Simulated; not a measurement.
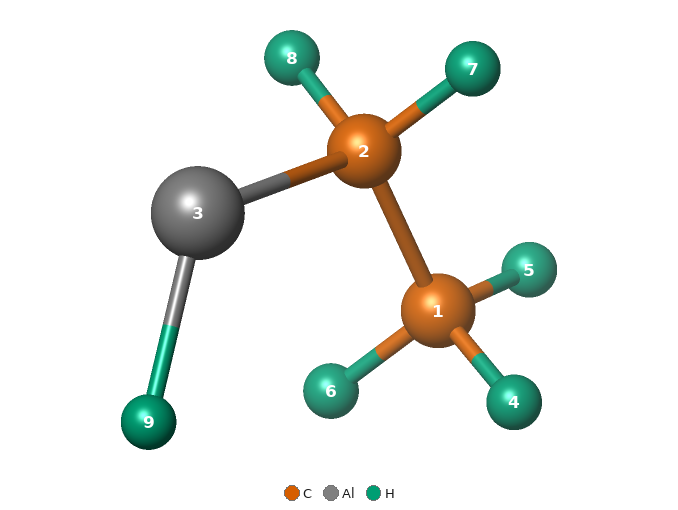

Numbered structure. State: neutral, doublet. The computed structure is the end point of a PBE-D4/def2-SVP optimisation. No frequency run is at hand to confirm it as a minimum.

Give the bond lengths.

| bond | length (Å) |
| --- | --- |
| C1–C2 | 1.536 |
| C1–H4 | 1.110 |
| C1–H5 | 1.112 |
| C1–H6 | 1.110 |
| C2–Al3 | 1.999 |
| C2–H7 | 1.115 |
| C2–H8 | 1.115 |
| Al3–H9 | 1.630 |

The run behind this (9 atoms in its input) needed 7.5 s of wall time on 2 threads of AMD EPYC 7R13. The host was shared with other jobs. The program was a development build.
